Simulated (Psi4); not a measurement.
BH₂F: excited-state calculation

- system: BH₂F, SMILES BF
- method: CIS/6-31G*, RHF (Psi4 1.11)

The geometry comes from this level: PBE0-D4/def2-TZVP.

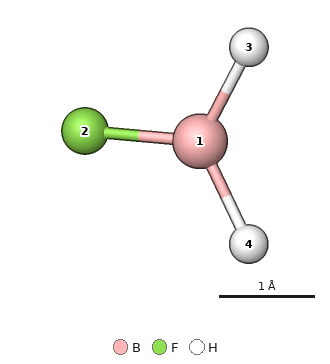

**Figure 1.** The structure (ball-and-stick view, seen at a tilt; atoms are numbered from 1 in the order of the input). Bond lengths as drawn: B–F 1.32 Å and B–H 1.20 Å.

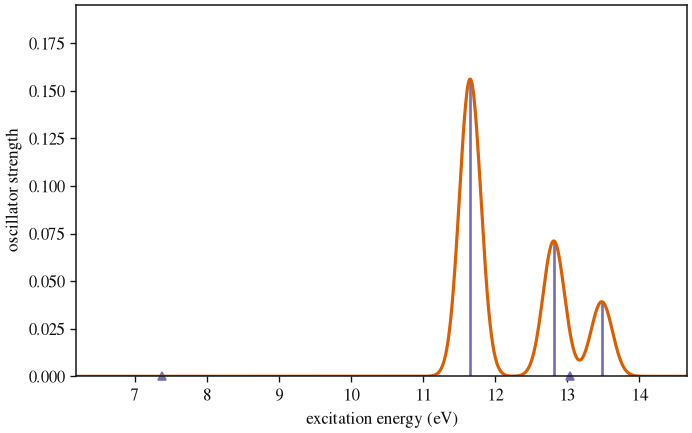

**Figure 2.** Computed excitations as sticks (degenerate states added up, dark ones marked on the axis), with a Gaussian envelope of 0.35 eV full width at half maximum, scaled to the tallest. Of the 5 states the lowest lies at 7.37 eV (f = 0.000); the strongest line is at 11.65 eV, or 106 nm (f = 0.156).

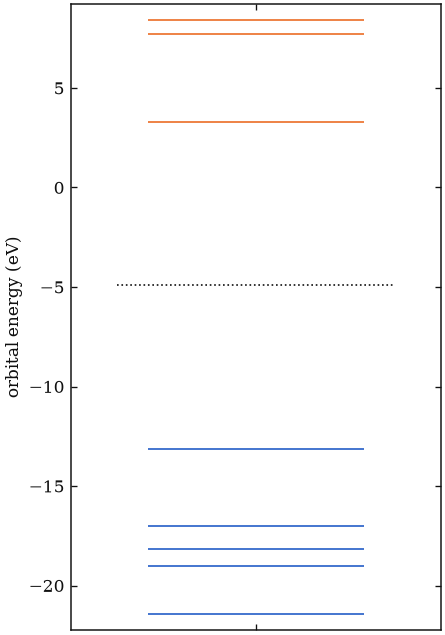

**Figure 3.** Orbital energies near the frontier (SCF reference); the dotted line parts filled from empty levels, and levels within 0.02 eV of each other stand side by side. Highest filled −13.13 eV, lowest empty 3.30 eV, 16.43 eV apart.

The input that produced these results follows, with the program's output.

**The input (calc.py)**
```python
import psi4

psi4.set_memory(1600000000)
psi4.set_num_threads(1)
psi4.set_output_file('run.log', False)

molecule = psi4.geometry("""
B     -0.027300    -0.004000    -0.030800
F      1.061200    -0.296700     0.649900
H     -1.012500    -0.649100     0.186200
H      0.034200     0.889600    -0.825600
units angstrom
symmetry c1
""")

psi4.set_options({
    'basis': '6-31G*',
    'reference': 'rhf',
    'puream': True,
    'scf_type': 'pk',
    'save_jk': True,
})

from psi4.driver.procrouting.response.scf_response import tdscf_excitations
E, wfn = psi4.energy("hf", return_wfn=True)
states = tdscf_excitations(wfn, states=5, tda=True)
for k, s in enumerate(states, 1):
    print(f"root {k}: {s['EXCITATION ENERGY'] * 27.211386:.4f} eV  f = {s['OSCILLATOR STRENGTH (LEN)']:.4f}  {s['SYMMETRY']}")
print(f'total energy {E:.8f} hartree = {E * 27.211386:.5f} eV')
```

Launched with:
```bash
python calc.py
```

**The program's output**
```
h
    h
    h

    -----------------------------------------------------------------------

    Memory:     1.5 GiB
    Threads:    1
                ecpint, einsums, f̶o̶r̶t̶e̶, gauxc, gcp, g̶d̶m̶a̶, geometric, g̶p̶u̶_̶d̶f̶c̶c̶,
                i̶n̶t̶e̶g̶r̶a̶t̶o̶r̶x̶x̶, i̶p̶i̶, libefp, m̶d̶i̶, m̶p̶2̶d̶, m̶r̶c̶c̶, ooo,
                o̶p̶e̶n̶f̶e̶r̶m̶i̶o̶n̶p̶s̶i̶4̶, pcmsolver, p̶s̶i̶4̶f̶o̶c̶k̶c̶i̶, p̶s̶i̶x̶a̶s̶,
                p̶y̶e̶i̶n̶s̶u̶m̶s̶, r̶e̶s̶p̶, s̶i̶m̶i̶n̶t̶, s̶n̶s̶m̶p̶2̶,
                v̶2̶r̶d̶m̶_̶c̶a̶s̶s̶c̶f̶

   => Loading Basis Set <=

    Name: 6-31G*
    Role: ORBITAL
    Keyword: BASIS

         ---------------------------------------------------------
                                   SCF
                              RHF Reference
                        1 Threads,   1525 MiB Core
         ---------------------------------------------------------

  ==> Geometry <==

    Molecular point group: c1
    Full point group: C1

    Geometry (in Angstrom), charge = 0, multiplicity = 1:

       Center              X                  Y                   Z               Mass
    ------------   -----------------  -----------------  -----------------  -----------------
         B           -0.616700893711     0.165828580121    -0.385652607162    11.009305360000
         F            0.471799106289    -0.126871419879     0.295047392838    18.998403162730
         H           -1.601900893711    -0.479271419879    -0.168652607162     1.007825032230
         H           -0.555200893711     1.059428580121    -1.180452607162     1.007825032230

  Running in c1 symmetry.

  Rotational constants: A =      7.45578  B =      1.07051  C =      0.93610 [cm^-1]
  Rotational constants: A = 223518.73916  B =  32093.00117  C =  28063.60596 [MHz]
  Nuclear repulsion =   27.175758468175218

  Charge       = 0
  Multiplicity = 1
  Electrons    = 16
  Nalpha       = 8
  Nbeta        = 8

  ==> Algorithm <==

  SCF Algorithm Type is PK.
  DIIS enabled.
  MOM disabled.
  Fractional occupation disabled.
  Guess Type is SAD.
  Energy threshold   = 1.00e-06
  Density threshold  = 1.00e-06
  Integral threshold = 1.00e-12

  ==> Primary Basis <==

  Basis Set: 6-31G*
    Blend: 6-31G*
    Number of shells: 16
    Number of basis functions: 32
    Number of Cartesian functions: 34
    Spherical Harmonics?: true
    Max angular momentum: 2

  ==> Integral Setup <==

  Using in-core PK algorithm.
   Calculation information:
      Number of atoms:                   4
      Number of AO shells:              16
      Number of primitives:             38
      Number of atomic orbitals:        34
      Number of basis functions:        32

      Integral cutoff                 1.00e-12
      Number of threads:                 1

  Performing in-core PK
  Using 279312 doubles for integral storage.
  We computed 9316 shell quartets total.
  Whereas there are 9316 unique shell quartets.

  ==> DiskJK: Disk-Based J/K Matrices <==

    J tasked:                  Yes
    K tasked:                  Yes
    wK tasked:                  No
    Memory [MiB]:             1144
    Schwarz Cutoff:          1E-12

  Minimum eigenvalue in the overlap matrix is 2.9644576079E-02.
  Reciprocal condition number of the overlap matrix is 8.1219094358E-03.
    Using symmetric orthogonalization.

  ==> Pre-Iterations <==

  SCF Guess: Superposition of Atomic Densities via on-the-fly atomic UHF (no occupation information).

   -------------------------
    Irrep   Nso     Nmo
   -------------------------
     A         32      32
   -------------------------
    Total      32      32
   -------------------------

  ==> Iterations <==

                        Total Energy        Delta E     RMS |[F,P]|

   @RHF iter SAD:  -124.53997353714125   -1.24540e+02   0.00000e+00
   @RHF iter   1:  -125.29939882413102   -7.59425e-01   7.34429e-03 DIIS/ADIIS
   @RHF iter   2:  -125.31375978302354   -1.43610e-02   4.35875e-03 DIIS/ADIIS
   @RHF iter   3:  -125.31968953263674   -5.92975e-03   4.50829e-04 DIIS/ADIIS
   @RHF iter   4:  -125.31979184542911   -1.02313e-04   6.25402e-05 DIIS
   @RHF iter   5:  -125.31979507161363   -3.22618e-06   1.58686e-05 DIIS
   @RHF iter   6:  -125.31979536366163   -2.92048e-07   3.14907e-06 DIIS
   @RHF iter   7:  -125.31979537608321   -1.24216e-08   4.39975e-07 DIIS
  Energy and wave function converged.

  ==> Post-Iterations <==

    Orbital Energies [Eh]
    ---------------------

    Doubly Occupied:

       1A    -26.303703     2A     -7.661434     3A     -1.614107
       4A     -0.787652     5A     -0.699144     6A     -0.668134
       7A     -0.624677     8A     -0.482663

    Virtual:

       9A      0.121254    10A      0.283387    11A      0.308860
      12A      0.399196    13A      0.556169    14A      0.592248
      15A      0.619867    16A      0.824745    17A      1.131202
      18A      1.137239    19A      1.439059    20A      1.451848
      21A      1.466404    22A      1.630918    23A      1.702556
      24A      1.772309    25A      1.921143    26A      2.115142
      27A      2.142918    28A      2.169358    29A      2.292293
      30A      2.645154    31A      2.700207    32A      3.533512

    Final Occupation by Irrep:
              A
    DOCC [     8 ]
    NA   [     8 ]
    NB   [     8 ]

  @RHF Final Energy:  -125.31979537608321

   => Energetics <=

    Nuclear Repulsion Energy =             27.1757584681752178
    One-Electron Energy =                -227.3080793795258217
    Two-Electron Energy =                  74.8125255352673975
    Total Energy =                       -125.3197953760832064

Computation Completed

Properties will be evaluated at   0.000000,   0.000000,   0.000000 [a0]

Properties computed using the SCF density matrix

 Multipole Moments:

 ------------------------------------------------------------------------------------
     Multipole            Electronic (a.u.)      Nuclear  (a.u.)        Total (a.u.)
 ------------------------------------------------------------------------------------

 L = 1.  Multiply by 2.5417464519 to convert [e a0] to [Debye]
 Dipole X            :          1.5996794           -1.8791707           -0.2794913
 Dipole Y            :         -0.4303421            0.5054210            0.0750789
 Dipole Z            :          1.0006107           -1.1752995           -0.1746888
 Magnitude           :                                                    0.3380361

 ------------------------------------------------------------------------------------

	total time  =          1 seconds =       0.02 minutes

******************************************************************************************
**********                               WARNING                                **********
**********       The names of excited state variables changed between 1.5       **********
**********     and 1.6. For a quick solution, remove the symmetry specifier     **********
**********   from the variable name. For full details, see 'Notes on Psivars'   **********
**********                        in the documentation.                         **********
******************************************************************************************

         ---------------------------------------------------------
                         TDSCF excitation energies
         ---------------------------------------------------------

  ==> Options <==

     Residual threshold  : 1.0000e-04
     Initial guess       : denominators
     Reference           : RHF
     Solver type         : TDA (Davidson)

  ==> Requested Excitations <==

      5 singlet states with A symmetry

  ==> Seeking the lowest 5 singlet states with A symmetry

                         Generalized Davidson Solver

  ==> Options <==

    Max number of iterations        = 60
    Eigenvector tolerance           = 1.0000e-04
    Max number of expansion vectors = 1000

  => Iterations <=
                           Max[D[value]]     Max[|R|]   # vectors
  DavidsonSolver iter   1:   5.23583e-01  1.76212e-01     20
  DavidsonSolver iter   2:   2.58181e-02  5.40673e-02     25
  DavidsonSolver iter   3:   2.38126e-03  5.34394e-03     30
  DavidsonSolver iter   4:   1.35794e-05  1.40516e-03     35
  DavidsonSolver iter   5:   5.20029e-07  3.85705e-04     39
  DavidsonSolver iter   6:   2.38079e-08  8.88283e-05     41      Converged

******************************************************************************************
**********                               WARNING                                **********
**********  Length-gauge rotatory strengths are **NOT** gauge-origin invariant  **********
******************************************************************************************

                                    Excitation Energy         Total Energy        Oscillator Strength             Rotatory Strength
     #   Sym: GS->ES (Trans)        au              eV              au          au (length)    au (velocity)    au (length)    au (velocity)
    ---- -------------------- --------------- --------------- --------------- --------------- --------------- --------------- ---------------
     1        A->A (1 A)       0.27087         7.37077        -125.04892       0.0000          0.0000         -0.0000         -0.0000
     2        A->A (1 A)       0.42824         11.65302       -124.89155       0.1562          0.0578          0.0000          0.0000
     3        A->A (1 A)       0.47090         12.81395       -124.84889       0.0711          0.0161          0.0000          0.0000
     4        A->A (1 A)       0.47894         13.03255       -124.84086       0.0000          0.0000          0.0000          0.0000
     5        A->A (1 A)       0.49537         13.47969       -124.82443       0.0392          0.0027         -0.0000         -0.0000

Contributing excitations
Only contributions with abs(coeff) > 1.00e-01 will be printed:

Excited State    1 (1 A):   0.27087 au   168.21 nm f = 0.0000
  Sums of squares: Xssq =  1.000000e+00
      8a  ->   9a    -0.989947 (97.999%)
      8a  ->  15a    -0.134303 ( 1.804%)

Excited State    2 (1 A):   0.42824 au   106.40 nm f = 0.1562
  Sums of squares: Xssq =  1.000000e+00
      4a  ->   9a     0.166416 ( 2.769%)
      7a  ->   9a    -0.971977 (94.474%)
      7a  ->  15a    -0.136954 ( 1.876%)

Excited State    3 (1 A):   0.47090 au   96.76 nm f = 0.0711
  Sums of squares: Xssq =  1.000000e+00
      8a  ->  10a     0.938529 (88.084%)
      8a  ->  11a    -0.286026 ( 8.181%)

Excited State    4 (1 A):   0.47894 au   95.13 nm f = 0.0000
  Sums of squares: Xssq =  1.000000e+00
      5a  ->   9a    -0.987846 (97.584%)
      5a  ->  15a    -0.124799 ( 1.557%)

Excited State    5 (1 A):   0.49537 au   91.98 nm f = 0.0392
  Sums of squares: Xssq =  1.000000e+00
      5a  ->  12a     0.105550 ( 1.114%)
      6a  ->   9a    -0.957367 (91.655%)
      7a  ->  10a     0.134097 ( 1.798%)
      8a  ->  12a    -0.120085 ( 1.442%)

******************************************************************************************
**********                               WARNING                                **********
**********       The names of excited state variables changed between 1.5       **********
**********     and 1.6. For a quick solution, remove the symmetry specifier     **********
**********   from the variable name. For full details, see 'Notes on Psivars'   **********
**********                        in the documentation.                         **********
******************************************************************************************
```

**Results in brief**

```csv
quantity,value
outcome,converged
total energy,−125.319795 hartree
basis functions,32
HOMO of the SCF reference,−13.13 eV
LUMO of the SCF reference,3.30 eV
lowest excitation,7.37 eV
hardware,"1 thread of AMD EPYC (Zen 3), 24 GiB of memory available, shared host"
wall time,2.1 s
peak memory,0.19 GiB
```
